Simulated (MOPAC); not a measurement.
# Geometry relaxation of SiHCl3 (charge +1) (part 1 of 2)

The run: geometry relaxation of SiHCl3, charge +1, multiplicity 2. Method and program: PM3, unrestricted (MOPAC 23.2.5).

The geometry was optimised with PM3.

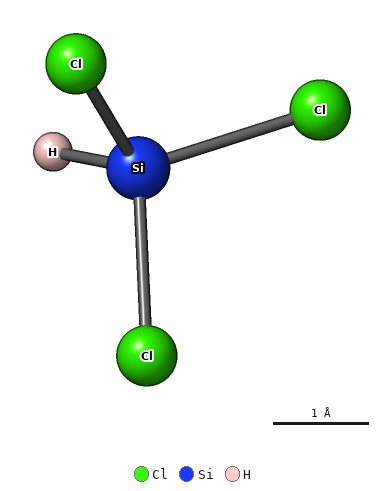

**Figure 1.** The starting structure (ball-and-stick view, seen at a tilt).

Input (job.mop):
```
pm3 disp cycles=300 charge=1 gnorm=0.05 uhf doublet aux(precision=6) t=10m threads=1
Cl3HSi optimise

Cl     1.708582 1    -0.571582 1     0.890773 1
Si    -0.114925 1    -0.017175 1     0.111199 1
Cl     0.029442 1     1.947342 1    -0.488876 1
Cl    -0.456196 1    -1.163203 1    -1.565284 1
H     -1.197631 1    -0.192801 1     1.107723 1
```

Hardware: 1 thread of Arm Neoverse N1, 98 GiB of memory available, shared host.

Run as:
```bash
mopac job.mop
```

The program's output:
```
MOPAC v23.2.5
PM3 CALCULATION RESULTS

 *  PM3        - The PM3 Hamiltonian to be used
 *  DOUBLET    - SPIN STATE DEFINED AS A DOUBLET
 *  UHF        - UNRESTRICTED HARTREE-FOCK CALCULATION
 *
 *
 *
 *                 CHARGE ON SYSTEM = +1
 *
 *
 *
 *  THREADS=1  - MULTI-THREADING NOT USED
 *  CYCLES=    - DO A MAXIMUM OF 300 STEPS
 *  GNORM      - EXIT WHEN GRADIENT NORM DROPS BELOW 0.050
 *  AUX        - OUTPUT AUXILIARY INFORMATION
 *  DISP       - PRINT DISPERSION AND HYDROGEN BOND ENERGIES
pm3 disp cycles=300 charge=1 gnorm=0.05 uhf doublet aux(precision=6) t=10m threads=1
 Cl3HSi optimise

   ATOM   CHEMICAL          X               Y               Z
  NUMBER   SYMBOL      (ANGSTROMS)     (ANGSTROMS)     (ANGSTROMS)

     1      Cl          1.70858200  *  -0.57158200  *   0.89077300  *
     2      Si         -0.11492500  *  -0.01717500  *   0.11119900  *
     3      Cl          0.02944200  *   1.94734200  *  -0.48887600  *
     4      Cl         -0.45619600  *  -1.16320300  *  -1.56528400  *
     5       H         -1.19763100  *  -0.19280100  *   1.10772300  *

          CARTESIAN COORDINATES

    NO.       ATOM           X           Y           Z

     1        Cl          1.7086     -0.5716      0.8908
     2        Si         -0.1149     -0.0172      0.1112
     3        Cl          0.0294      1.9473     -0.4889
     4        Cl         -0.4562     -1.1632     -1.5653
     5         H         -1.1976     -0.1928      1.1077

           Empirical Formula: H Cl3 Si  =     5 atoms

      MOLECULAR POINT GROUP   :   C3v

 DOUBLET STATE CALCULATION

          UHF CALCULATION, NO. OF ALPHA ELECTRONS =   13
                           NO. OF BETA  ELECTRONS =   12

          Geometry optimization using EF

          DIAGONAL MATRIX USED AS START HESSIAN
```

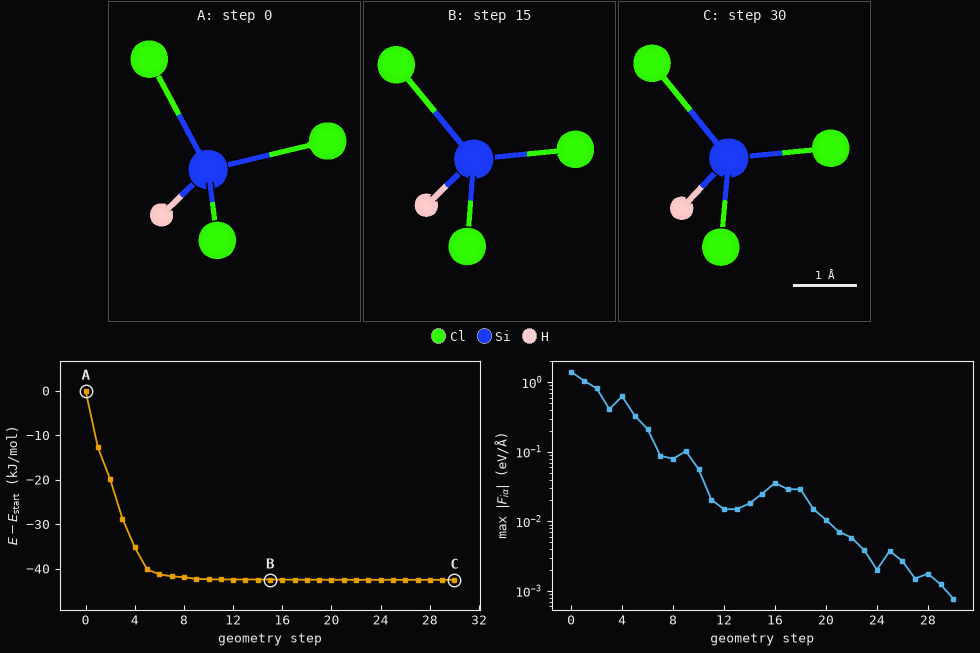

**Figure 2.** Frames of the relaxation (ball-and-stick view, seen at a tilt) above the curves, on which the letters mark them (steps are counted from 0).

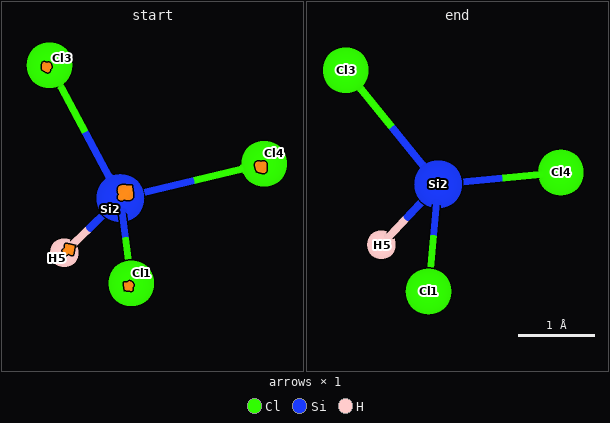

**Figure 3.** Before (left) and after (right) the relaxation, at one scale (ball-and-stick view, seen at a tilt). The orange arrows give the displacements, at true length. Over 30 geometry steps the energy falls by 42.5 kJ/mol. Largest force component: 1.4 eV/Å at the start, 0.00077 eV/Å at the end. Si2 moves most after the best rigid fit: 0.38 Å. Largest moves by element: Si 0.38 Å, Cl 0.24 Å, H 0.23 Å. Distances before and after: Si2–H5 1.482 → 1.642 Å, Cl1–Si2 2.059 → 1.952 Å, Si2–Cl4 2.059 → 1.959 Å. Among the angles that change: Cl4–Si2–H5 111.1° → 90.7°, Cl1–Si2–H5 111.1° → 96.8°, Cl1–Si2–Cl3 107.8° → 119.5°. (Atoms are counted from 1 in the order of the input.)

```
 CYCLE:     1 TIME:   0.000 TIME LEFT: 10.00M  GRAD.:    51.445 HEAT:  128.8083
 CYCLE:     2 TIME:   0.000 TIME LEFT: 10.00M  GRAD.:    44.616 HEAT:  125.7626
 CYCLE:     3 TIME:   0.008 TIME LEFT: 10.00M  GRAD.:    27.880 HEAT:  124.0475
 CYCLE:     4 TIME:   0.000 TIME LEFT: 10.00M  GRAD.:    20.954 HEAT:  121.9288
 CYCLE:     5 TIME:   0.000 TIME LEFT: 10.00M  GRAD.:    27.261 HEAT:  120.3954
 CYCLE:     6 TIME:   0.000 TIME LEFT: 10.00M  GRAD.:    14.866 HEAT:  119.2110
 CYCLE:     7 TIME:   0.008 TIME LEFT: 10.00M  GRAD.:     8.210 HEAT:  118.9444
 CYCLE:     8 TIME:   0.000 TIME LEFT: 10.00M  GRAD.:     4.340 HEAT:  118.8382
 CYCLE:     9 TIME:   0.000 TIME LEFT: 10.00M  GRAD.:     3.417 HEAT:  118.7886
 CYCLE:    10 TIME:   0.000 TIME LEFT: 10.00M  GRAD.:     3.781 HEAT:  118.7030
 CYCLE:    11 TIME:   0.000 TIME LEFT: 10.00M  GRAD.:     2.388 HEAT:  118.6793
 CYCLE:    12 TIME:   0.008 TIME LEFT: 10.00M  GRAD.:     0.985 HEAT:  118.6697
 CYCLE:    13 TIME:   0.000 TIME LEFT: 10.00M  GRAD.:     0.508 HEAT:  118.6673
 CYCLE:    14 TIME:   0.000 TIME LEFT: 10.00M  GRAD.:     0.494 HEAT:  118.6670
 CYCLE:    15 TIME:   0.000 TIME LEFT: 10.00M  GRAD.:     0.618 HEAT:  118.6661
 CYCLE:    16 TIME:   0.000 TIME LEFT: 10.00M  GRAD.:     1.000 HEAT:  118.6644
 CYCLE:    17 TIME:   0.008 TIME LEFT: 10.00M  GRAD.:     1.344 HEAT:  118.6611
 CYCLE:    18 TIME:   0.000 TIME LEFT: 10.00M  GRAD.:     1.014 HEAT:  118.6556
 CYCLE:    19 TIME:   0.000 TIME LEFT: 10.00M  GRAD.:     1.259 HEAT:  118.6561
 CYCLE:    20 TIME:   0.000 TIME LEFT: 10.00M  GRAD.:     0.563 HEAT:  118.6528
 CYCLE:    21 TIME:   0.008 TIME LEFT: 10.00M  GRAD.:     0.404 HEAT:  118.6522
 CYCLE:    22 TIME:   0.000 TIME LEFT: 10.00M  GRAD.:     0.282 HEAT:  118.6517
 CYCLE:    23 TIME:   0.000 TIME LEFT: 10.00M  GRAD.:     0.235 HEAT:  118.6508
 CYCLE:    24 TIME:   0.000 TIME LEFT: 10.00M  GRAD.:     0.152 HEAT:  118.6498
 CYCLE:    25 TIME:   0.000 TIME LEFT: 10.00M  GRAD.:     0.066 HEAT:  118.6498
 CYCLE:    26 TIME:   0.008 TIME LEFT: 10.00M  GRAD.:     0.159 HEAT:  118.6502
 CYCLE:    27 TIME:   0.000 TIME LEFT: 10.00M  GRAD.:     0.109 HEAT:  118.6499
 CYCLE:    28 TIME:   0.000 TIME LEFT: 10.00M  GRAD.:     0.063 HEAT:  118.6498
 CYCLE:    29 TIME:   0.000 TIME LEFT: 10.00M  GRAD.:     0.076 HEAT:  118.6498
 CYCLE:    30 TIME:   0.000 TIME LEFT: 10.00M  GRAD.:     0.054 HEAT:  118.6498
 CYCLE:    31 TIME:   0.000 TIME LEFT: 10.00M  GRAD.:     0.028 HEAT:  118.6498

     GRADIENT =  0.02816 IS LESS THAN CUTOFF =  0.05000

 -------------------------------------------------------------------------------
 pm3 disp cycles=300 charge=1 gnorm=0.05 uhf doublet aux(precision=6) t=10m threads=1
 Cl3HSi optimise

     GEOMETRY OPTIMISED USING EIGENVECTOR FOLLOWING (EF).
     SCF FIELD WAS ACHIEVED

                              PM3 CALCULATION

          FINAL HEAT OF FORMATION =        118.64976 KCAL/MOL =     496.43061 KJ/MOL

          TOTAL ENERGY            =     -23799.22806 KCAL/MOL = ELECTRONIC ENERGY + CORE-CORE REPULSION
          ENERGY OF ATOMS         =      23917.87782 KCAL/MOL
                              SUM =        118.64976 KCAL/MOL
          DISPERSION ENERGY       =          0.00000 KCAL/MOL
                              SUM =        118.64976 KCAL/MOL = FINAL HEAT OF FORMATION

          TOTAL ENERGY            =      -1032.03221 EV
          ELECTRONIC ENERGY       =      -2228.43899 EV
          CORE-CORE REPULSION     =       1196.40678 EV
          COSMO AREA              =        127.08 SQUARE ANGSTROMS
          COSMO VOLUME            =        117.65 CUBIC ANGSTROMS

          GRADIENT NORM           =          0.02816          =       0.01259 PER ATOM
          IONIZATION POTENTIAL    =         16.031088 EV
          ALPHA SOMO LUMO (EV)    =        -16.212 -6.935
          BETA  SOMO LUMO (EV)    =        -16.031 -8.769
          NO. OF ALPHA ELECTRONS  =         13
          NO. OF BETA  ELECTRONS  =         12
          MOLECULAR WEIGHT        =        135.4524         POINT GROUP:  C1

          MOLECULAR DIMENSIONS (Angstroms)

            Atom       Atom       Distance
           Cl     4   Cl     1     3.37226
           Cl     3   Cl     1     2.91991
            H     5   Cl     1     1.80636

          SCF CALCULATIONS        =         32

          WALL-CLOCK TIME         =      0.062 SECONDS
          COMPUTATION TIME        =      0.061 SECONDS

   ATOM   CHEMICAL          X               Y               Z
  NUMBER   SYMBOL      (ANGSTROMS)     (ANGSTROMS)     (ANGSTROMS)

     1      Cl          1.63427994  *  -0.59288195  *   0.99461905  *
     2      Si          0.20351365  *   0.03965435  *  -0.17271002  *
     3      Cl         -0.07920233  *   1.95803809  *  -0.39262109  *
     4      Cl         -0.58408107  *  -1.19616788  *  -1.47258385  *
     5       H         -1.03509556  *  -0.23438960  *   0.86984931  *

                             CARTESIAN COORDINATES

   1   Cl        1.634279937    -0.592881950     0.994619051
   2   Si        0.203513650     0.039654349    -0.172710020
   3   Cl       -0.079202331     1.958038086    -0.392621089
   4   Cl       -0.584081074    -1.196167884    -1.472583853
   5    H       -1.035095563    -0.234389598     0.869849314

           Empirical Formula: H Cl3 Si  =     5 atoms

      MOLECULAR POINT GROUP   :   C1

          ALPHA EIGENVALUES
 -61.26545 -61.16057 -61.14989 -22.26259 -19.47179 -18.68253 -18.66478 -16.42502
 -16.38535 -16.34496 -16.34063 -16.22357 -16.21180  -6.93544  -5.85786  -4.79025
  -4.75421

           BETA EIGENVALUES
 -60.82867 -60.79848 -60.74647 -20.71627 -18.66761 -18.63747 -18.58115 -16.34096
 -16.22327 -16.21197 -16.05895 -16.03109  -8.76852  -6.86012  -4.80922  -4.77378
  -3.92578

              NET ATOMIC CHARGES AND DIPOLE CONTRIBUTIONS

  ATOM NO.   TYPE          CHARGE      No. of ELECS.   s-Pop       p-Pop
    1         Cl          -0.102865        7.1029     1.96692     5.13594
    2         Si           1.298461        2.7015     0.92187     1.77967
    3         Cl          -0.103631        7.1036     1.96690     5.13673
    4         Cl          -0.088537        7.0885     1.96737     5.12117
    5          H          -0.003428        1.0034     1.00343
 DIPOLE           X         Y         Z       TOTAL
 POINT-CHG.    -0.620    -0.165     0.474     0.798
 HYBRID        -0.173    -0.035     0.150     0.232
 SUM           -0.793    -0.201     0.625     1.029

          ATOMIC ORBITAL ELECTRON POPULATIONS

     Atom    s        px        py        pz
    1 Cl   1.96692   1.55905   1.88324   1.69365
    2 Si   0.92187   0.58149   0.61574   0.58244
    3 Cl   1.96690   1.87506   1.37973   1.88194
    4 Cl   1.96737   1.79348   1.71755   1.61013
    5  H   1.00343

                    (SZ)    =    0.500000
                    (S**2)  =    0.765924

          ATOMIC ORBITAL SPIN POPULATIONS

    Atom   Total    s     px     py     pz
         Atomic
    1 Cl  0.1126  0.000  0.097 -0.000  0.016
    2 Si -0.0924 -0.021 -0.036 -0.008 -0.027
    3 Cl  0.1105  0.000  0.040  0.024  0.046
    4 Cl  0.1493  0.000  0.033  0.002  0.114
    5  H  0.7201  0.720

 *                    *
 * JOB ENDED NORMALLY *
 *                    *

 TOTAL JOB TIME:             0.06 SECONDS

 == MOPAC DONE ==
```

Trajectory as extended XYZ (Å, eV, eV/Å), 31 frames, from step=0 to step=30:
```
5
Properties=species:S:1:pos:R:3:forces:R:3 step=0 energy=5.58566
Cl    1.7086   -0.5716    0.8908   -0.5482   0.0531   0.0940
Si   -0.1149   -0.0172    0.1112    1.4110   0.2284  -1.2981
Cl    0.0294    1.9473   -0.4889   -0.2678  -0.3676   0.3241
Cl   -0.4562   -1.1632   -1.5653   -0.1865   0.1524   0.5046
H    -1.1976   -0.1928    1.1077   -0.4085  -0.0663   0.3755
5
Properties=species:S:1:pos:R:3:forces:R:3 step=1 energy=5.45358
Cl    1.6951   -0.5694    0.9050   -0.8177   0.1116  -0.0326
Si   -0.0833   -0.0070   -0.0334    1.0550   0.3853   0.7396
Cl    0.0221    1.9300   -0.4463   -0.2978  -0.0564   0.1803
Cl   -0.4619   -1.1566   -1.5008   -0.4494  -0.5164  -0.4568
H    -1.2072   -0.1959    1.1522    0.5098   0.0759  -0.4305
5
Properties=species:S:1:pos:R:3:forces:R:3 step=2 energy=5.37921
Cl    1.6805   -0.5637    0.9003   -0.5859   0.0519   0.0776
Si   -0.0541    0.0123   -0.0100    0.8191  -0.1511  -0.0329
Cl    0.0199    1.9245   -0.4406   -0.2789   0.1406   0.1380
Cl   -0.4723   -1.1746   -1.5183   -0.2951  -0.0836   0.0950
H    -1.2001   -0.1924    1.1261    0.3409   0.0422  -0.2778
5
Properties=species:S:1:pos:R:3:forces:R:3 step=3 energy=5.28733
Cl    1.6445   -0.5536    0.8975   -0.0595  -0.1138   0.2984
Si    0.0186    0.0246   -0.0307    0.3188  -0.2978  -0.4095
Cl    0.0096    1.9261   -0.4144   -0.2655   0.3000   0.0576
Cl   -0.4940   -1.1983   -1.5111   -0.2078   0.0889   0.2497
H    -1.1807   -0.1855    1.0540    0.2140   0.0227  -0.1962
5
Properties=species:S:1:pos:R:3:forces:R:3 step=4 energy=5.22084
Cl    1.6128   -0.5503    0.9100    0.5179  -0.2972   0.5533
Si    0.1076    0.0305   -0.0884   -0.3322  -0.1063  -0.6276
Cl   -0.0107    1.9440   -0.3785   -0.2108   0.2241  -0.0072
Cl   -0.5260   -1.2261   -1.4898   -0.1080   0.1666   0.2196
H    -1.1516   -0.1771    0.9450    0.1331   0.0129  -0.1380
```
